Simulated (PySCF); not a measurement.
**C₄H₈O: runs on many settings**

Which settings matter for C₄H₈O (`C/C=C/OC`)?

Programs: PySCF 2.14.0, with density-fitted response routines of our own. Each step states its level of theory. These are calculated values for one molecule, in the gas phase or a continuum, unless marked as measured. Atoms are numbered from 0 throughout.

### 1 Starting geometry

13 atoms, charge 0, multiplicity 1; geometry from: GFN2-xTB.

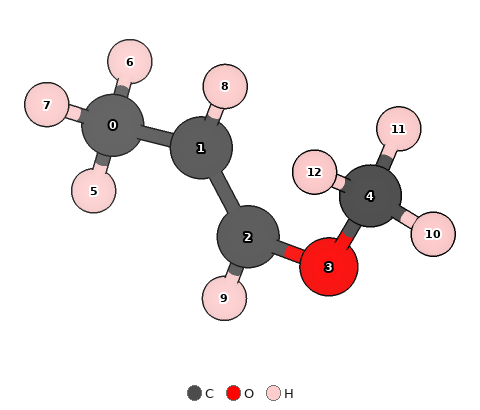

As it starts; carbon dark grey, oxygen red, hydrogen pink, atoms numbered.

### 2 Nuclear shieldings: PBE0/pcSseg-1

Job settings and geometry (Å):

```
{"job": {"kind": "nmr", "xc": "PBE0", "basis": "pcSseg-1"}, "charge": 0, "multiplicity": 1}
C      2.130738    -0.019665     0.308839
C      0.645734     0.105793     0.198875
C     -0.079908    -0.631551    -0.629149
O     -1.425512    -0.618362    -0.825007
C     -2.183394     0.285577    -0.059620
H      2.506888    -0.779425    -0.371236
H      2.415778    -0.288313     1.326111
H      2.611345     0.929882     0.073158
H      0.191304     0.843555     0.843337
H      0.371754    -1.371272    -1.276817
H     -3.219533     0.142114    -0.361547
H     -2.083601     0.081275     1.011497
H     -1.885980     1.320879    -0.256169
```

With the program's defaults for keys left out, this is: GIAO PBE0/pcSseg-1 NMR shielding, non-relativistic, gas phase.

Launch:

```
OMP_NUM_THREADS=1 python probes_run.py task.json out
```

One launch serves the whole session: the jobs run in the order shown.

Standard output:

```text
coarse grid: 10392 points
cycle   1  E = -232.0333621601  dE =  5.255e-01  |g| = 4.979e-01  |ddm| = 3.016e+00
cycle   2  E = -232.0086692607  dE =  2.469e-02  |g| = 6.344e-01  |ddm| = 8.892e-01
cycle   3  E = -232.0837444913  dE = -7.508e-02  |g| = 8.819e-02  |ddm| = 5.222e-01
cycle   4  E = -232.0849387307  dE = -1.194e-03  |g| = 3.680e-02  |ddm| = 7.887e-02
cycle   5  E = -232.0852276360  dE = -2.889e-04  |g| = 1.182e-02  |ddm| = 3.728e-02
cycle   6  E = -232.0852606448  dE = -3.301e-05  |g| = 3.166e-03  |ddm| = 1.186e-02
cycle   7  E = -232.0852630519  dE = -2.407e-06  |g| = 3.028e-04  |ddm| = 2.630e-03
final grid: 99016 points
cycle   8  E = -232.1262375414  dE = -2.866e-05  |g| = 1.123e-02  |ddm| = 2.757e-02
cycle   9  E = -232.1262088935  dE =  2.865e-05  |g| = 1.679e-02  |ddm| = 1.715e-02
cycle  10  E = -232.1262616728  dE = -5.278e-05  |g| = 2.248e-03  |ddm| = 1.181e-02
cycle  11  E = -232.1262628597  dE = -1.187e-06  |g| = 2.381e-04  |ddm| = 2.044e-03
cycle  12  E = -232.1262628680  dE = -8.280e-09  |g| = 1.426e-04  |ddm| = 2.613e-04
cycle  13  E = -232.1262628728  dE = -4.792e-09  |g| = 1.616e-05  |ddm| = 1.107e-04
cycle  14  E = -232.1262628728  dE = -6.003e-11  |g| = 4.164e-06  |ddm| = 1.698e-05
converged SCF energy = -232.1262628728

GIAO shielding tensors (ppm)
atom      isotropic    diamagn.    paramagn.     s11        s22        s33       span
  0 C      170.295     246.107     -75.812    157.358    166.002    187.525     30.167
  1 C       88.024     260.789    -172.765     -0.230     92.614    171.688    171.918
  2 C       31.493     252.190    -220.697    -68.083     71.597     90.965    159.048
  3 O      228.837     394.821    -165.984    112.967    260.009    313.537    200.570
  4 C      131.328     246.871    -115.544    100.885    114.207    178.891     78.007
  5 H       30.203      29.520       0.682     26.597     29.111     34.900      8.303
  6 H       29.878      28.546       1.332     25.393     27.822     36.419     11.026
  7 H       29.880      28.542       1.338     25.397     27.822     36.421     11.024
  8 H       27.230      34.980      -7.749     24.157     26.463     31.071      6.914
  9 H       25.128      31.864      -6.736     22.083     24.964     28.336      6.253
 10 H       27.718      28.276      -0.558     23.784     26.217     33.152      9.369
 11 H       28.318      30.595      -2.277     25.490     25.997     33.465      7.975
 12 H       28.312      30.599      -2.287     25.470     26.013     33.452      7.983
```

It took 12 s on 1 thread of Arm Neoverse V1, shared host.

The references, computed at this level on geometries of the same kind, shield at (ppm): 1H TMS 31.72, 13C TMS 186.9, 17O H2O 336.1. Their shielding less the atom's gives the shift. The references are single molecules in the gas phase, so shifts against H2O, NH3, PH3, H3PO4 or CFCl3 are not on the usual liquid scales and can be off by tens of ppm. Atoms listed in one row are averaged.

```
        atoms                                                  environment  σ (ppm)  δ (ppm)  δ scaled to CDCl3
           C2                                 alkene carbon bearing oxygen     31.5    155.4              149.8
           C1                β carbon of an enol-ether or enamine type C=C     88.0     98.9               94.6
           C4                                    methyl carbon bonded to O    131.3     55.6               52.3
           C0                                        allylic methyl carbon    170.3     16.6               14.3
           H9                  hydrogen on an alkene carbon bearing oxygen    25.13     6.59               6.32
           H8  hydrogen on a β carbon of an enol-ether or enamine type C=C    27.23     4.49               4.34
H10, H11, H12                      hydrogen on a methyl carbon bonded to O    28.12     3.60               3.50
   H5, H6, H7                         hydrogen on an allylic methyl carbon    29.99     1.73               1.74
           O3                                                 ether oxygen    228.8    107.2                  –
```

The scaled column applies a straight-line fit of computed shieldings to shifts measured in CDCl3 (root-mean-square error 0.16 ppm for H, 1.9 ppm for C).

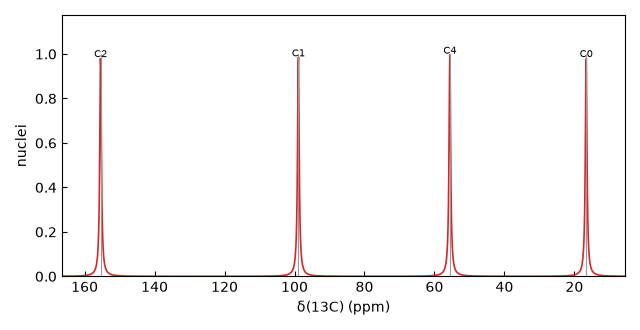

13C lines at the computed shifts, without couplings. Lines are broadened to a width of 0.56 ppm (Lorentzian).

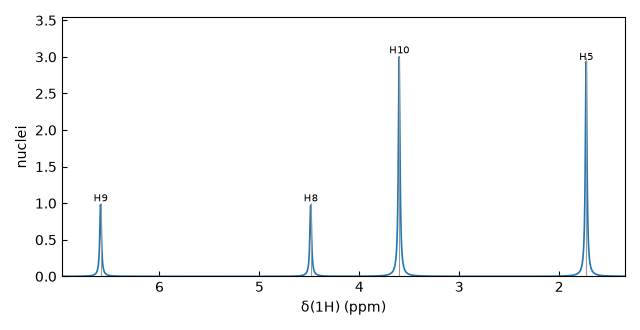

1H lines at the computed shifts, without couplings. Lines are broadened to a width of 0.02 ppm (Lorentzian).

Charges from the same density, by scheme (e):

| atoms | Mulliken | IAO | Hirshfeld | ESP fit |
| --- | --- | --- | --- | --- |
| C0 | -0.21 | -0.41 | -0.12 | -0.50 |
| C1 | -0.37 | -0.24 | -0.09 | -0.09 |
| C2 | 0.19 | 0.04 | 0.01 | -0.06 |
| O3 | -0.47 | -0.33 | -0.12 | -0.29 |
| C4 | -0.04 | -0.21 | -0.03 | -0.01 |

Mulliken charges:

C0 -0.21; C1 -0.37; C2 0.19; O3 -0.47; C4 -0.04; H5 0.11; H6 0.12; H7 0.12; H8 0.11; H9 0.10; H10 0.13; H11 0.11; H12 0.11

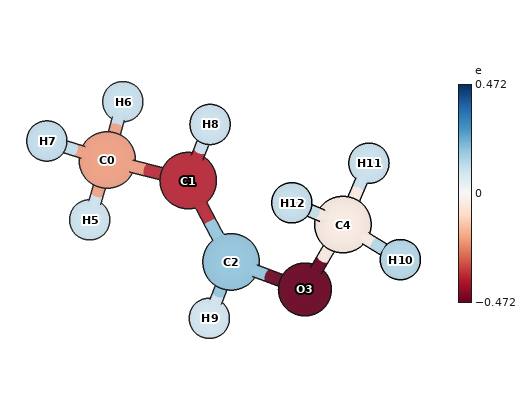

Mulliken charges, as colours on the atoms.

Mayer bond orders: C0–C1 1.06, C1–C2 1.83, C2–O3 1.04, O3–C4 0.91.

The fields below are evaluated on a grid from the run's orbitals.

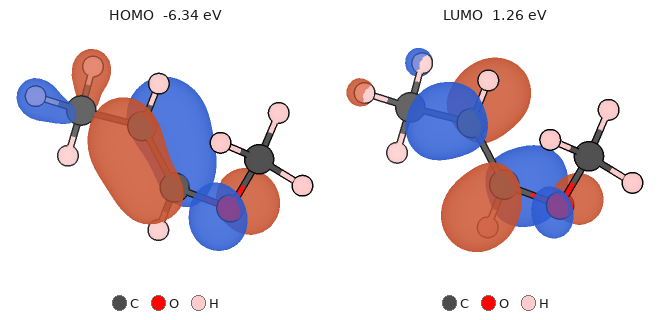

Frontier orbitals at PBE0/pcSseg-1; each surface holds 70 % of the orbital's density, blue and red mark the sign.

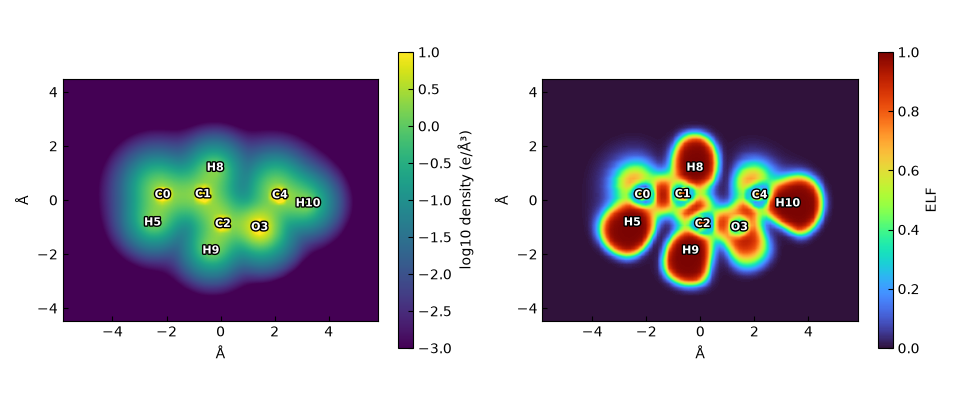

Density (left) and ELF (right) in a plane through or near 9 of the atoms.

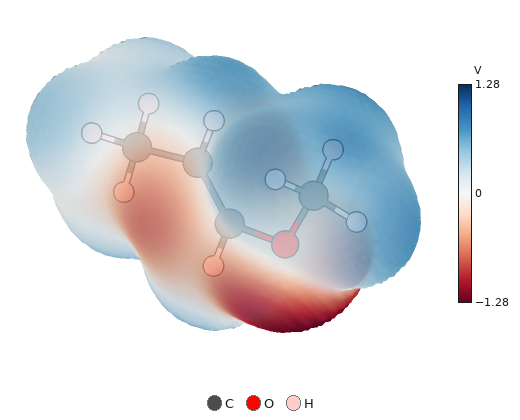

The potential that a unit positive charge feels on the 0.002 e/bohr³ surface, from -1.28 V near O3 to 0.79 V near H10.

### 3 TDDFT and polarisability: PBE0/def2-SVPD

Settings changed since step 2:

```diff
@@ -1,2 +1,2 @@
-{"job": {"kind": "nmr", "xc": "PBE0", "basis": "pcSseg-1"}, "charge": 0, "multiplicity": 1}
+{"job": {"kind": "uv", "xc": "PBE0", "basis": "def2-SVPD", "nstates": 6, "ntriplets": 2}, "charge": 0, "multiplicity": 1}
 C      2.130738    -0.019665     0.308839
```

With the program's defaults for keys left out, this is: TDDFT PBE0/def2-SVPD, vertical, gas phase, core orbitals frozen in the response.

Standard output:

```text
coarse grid: 10392 points
cycle   1  E = -231.9090004308  dE =  4.795e-01  |g| = 4.688e-01  |ddm| = 5.386e+00
cycle   2  E = -231.8823752714  dE =  2.663e-02  |g| = 6.120e-01  |ddm| = 1.328e+00
cycle   3  E = -231.9562194074  dE = -7.384e-02  |g| = 8.567e-02  |ddm| = 6.441e-01
cycle   4  E = -231.9573648930  dE = -1.145e-03  |g| = 3.767e-02  |ddm| = 1.272e-01
cycle   5  E = -231.9576819672  dE = -3.171e-04  |g| = 1.173e-02  |ddm| = 6.654e-02
cycle   6  E = -231.9577153244  dE = -3.336e-05  |g| = 3.123e-03  |ddm| = 1.959e-02
cycle   7  E = -231.9577177447  dE = -2.420e-06  |g| = 3.181e-04  |ddm| = 4.800e-03
final grid: 99016 points
cycle   8  E = -231.9978051832  dE = -3.528e-05  |g| = 1.027e-02  |ddm| = 1.679e-01
cycle   9  E = -231.9977805859  dE =  2.460e-05  |g| = 1.526e-02  |ddm| = 2.917e-02
cycle  10  E = -231.9978266985  dE = -4.611e-05  |g| = 2.168e-03  |ddm| = 1.686e-02
cycle  11  E = -231.9978278427  dE = -1.144e-06  |g| = 2.320e-04  |ddm| = 2.971e-03
cycle  12  E = -231.9978278513  dE = -8.581e-09  |g| = 1.425e-04  |ddm| = 5.503e-04
cycle  13  E = -231.9978278561  dE = -4.796e-09  |g| = 1.974e-05  |ddm| = 2.201e-04
cycle  14  E = -231.9978278562  dE = -9.777e-11  |g| = 2.390e-06  |ddm| = 5.370e-05
converged SCF energy = -231.9978278562

Static polarisability (au): isotropic 55.736, principal 43.128 52.316 71.765

Singlet excitations
state   eV       nm        f      main configurations
  1   6.1356    202.1   0.01684   H->L 0.98
  2   6.5465    189.4   0.00080   H->L+3 0.98
  3   6.6504    186.4   0.00566   H->L+2 0.97
  4   7.0058    177.0   0.32288   H->L+1 0.95
  5   7.4298    166.9   0.00557   H->L+4 0.93
  6   7.8435    158.1   0.02866   H->L+5 0.99

Triplet excitations (Tamm-Dancoff, eV): 4.4087 6.0369
```

Run time: 17 s. Hardware: 1 thread of Arm Neoverse V1, shared host; peak memory 0.66 GiB.

The orbitals next to the gap, with their largest atomic shares:

| orbital | eV | atoms |
| --- | --- | --- |
| HOMO−3 | -10.20 | C1 26 %, C0 24 %, H8 13 % |
| HOMO−2 | -9.63 | O3 34 %, C4 20 %, C2 16 % |
| HOMO−1 | -9.42 | O3 42 %, C4 14 %, C2 10 % |
| HOMO | -6.40 | C1 32 %, O3 25 %, C2 22 % |
| LUMO | 0.87 | C4 24 %, C1 12 %, H11 10 % |
| LUMO+1 | 1.07 | C2 33 %, C1 32 %, O3 12 % |
| LUMO+2 | 1.30 | C0 29 %, H5 12 %, C4 11 % |

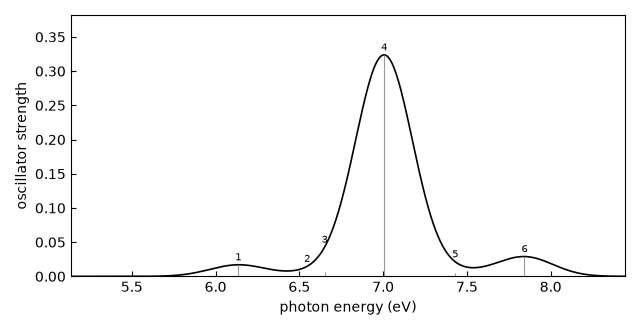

Absorption spectrum from the 6 singlet states computed; above the last one it falls off for lack of states. Lines are broadened to a width of 0.40 eV (Gaussian).

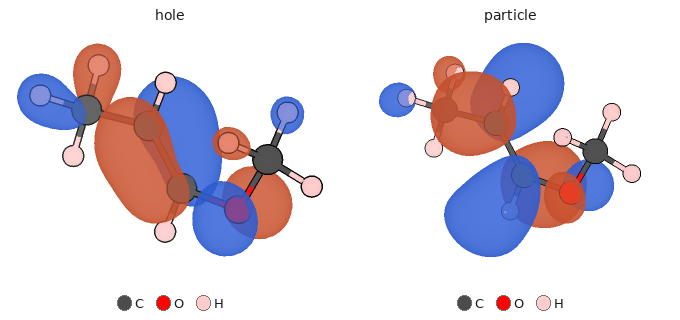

Leading natural transition orbitals of singlet state 4: the electron leaves the hole (left) for the particle orbital (right).

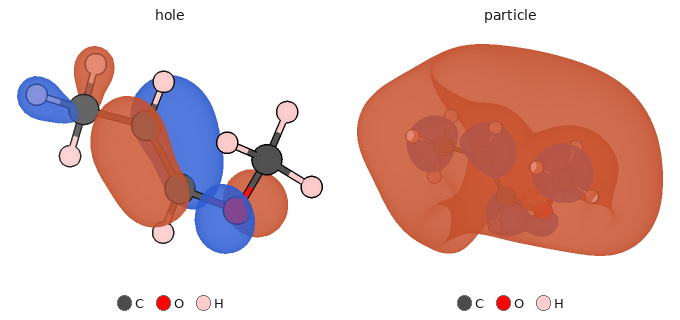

Leading natural transition orbitals of singlet state 1: the electron leaves the hole (left) for the particle orbital (right).

Further results of this job:

```
           property  computed
  dipole moment (D)      1.09
polarisability (Å³)      8.26
 HOMO–LUMO gap (eV)      7.28
      −ε(HOMO) (eV)      6.40
```

(Part 1 of 2 ends here.)
